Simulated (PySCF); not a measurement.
## Electronic structure of C₄H₈N₂OSi (SMILES [H]/N=C/CCO[SiH2]C#N) in real space

Input file:

```
{"job": {"kind": "nmr", "xc": "PBE0", "basis": "pcSseg-1"}, "charge": 0, "multiplicity": 1}
N      4.423551    -0.281193    -0.488653
C      3.477751     0.364865    -0.465832
Si     1.908116     1.391046    -0.415823
O      0.610998     0.444804    -0.574464
C      0.144982    -0.639761     0.178754
C     -1.176667    -1.144071    -0.403172
C     -2.243614    -0.104545    -0.286177
N     -3.311375    -0.360531     0.316992
H      1.797118     2.195857    -1.619120
H      1.968108     2.087087     0.871660
H      0.889036    -1.444587     0.156782
H      0.000455    -0.334226     1.221732
H     -1.023660    -1.374161    -1.460180
H     -1.490819    -2.045395     0.121916
H     -1.991350     0.857149    -0.752862
H     -3.990228     0.396607     0.358476
```

Launched as:

```sh
OMP_NUM_THREADS=1 python probes_run.py task.json out
```

Geometry: GFN2-xTB.

All numbers below come from PySCF 2.14.0, PBE0/pcSseg-1, SCF density, gas phase, non-relativistic.

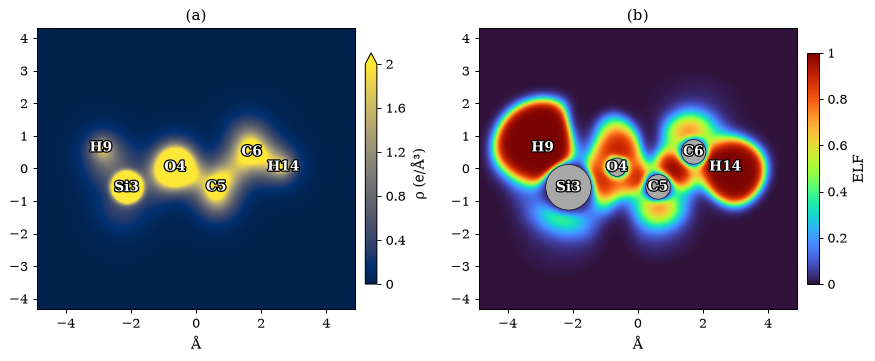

Figure 1. (a) total electron density; (b) ELF on the plane of atoms Si3, O4 and C5. Grey discs cover the atomic cores in the ELF map.

**What do the fields say about this system?**

The plane passes through Si, O, C and H nuclei. C–O (1.40 Å): ρ is about 2 e/Å³ halfway, with its minimum of 1.7 e/Å³ about 0.5 Å from C; the ELF peaks at about 0.90 between the atoms, as expected for a polar covalent bond. Si–O (1.61 Å): ρ at the midpoint is about 1.2 e/Å³; the ELF peaks at about 0.85 between the atoms (a polar covalent bond). The ELF also peaks beside O4, away from the bonds: lone-pair regions.

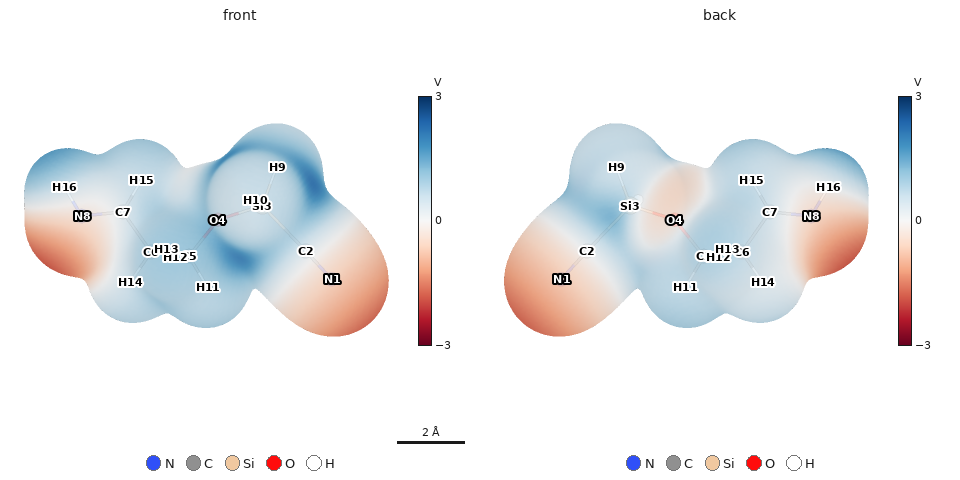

Figure 2. The molecular electrostatic potential painted on the density surface at 0.002 e/bohr³, seen from the front and from behind; red is negative and blue positive.

**Which sites attract a positive test charge, and which a negative one?**

A positive charge is drawn to the negative regions and a negative charge to the positive ones. The most negative region (about −1.8 V) lies over N8, the most positive (about +2.1 V) over Si3. N8 is a likely acceptor of a hydrogen bond.

Time and hardware: the PBE0/pcSseg-1 NMR shielding run behind this (16 atoms in its input) needed 35 s of wall time on one thread of Intel Xeon Platinum 8488C, with a peak memory of 0.82 GiB. The host was shared, so the time is rough.
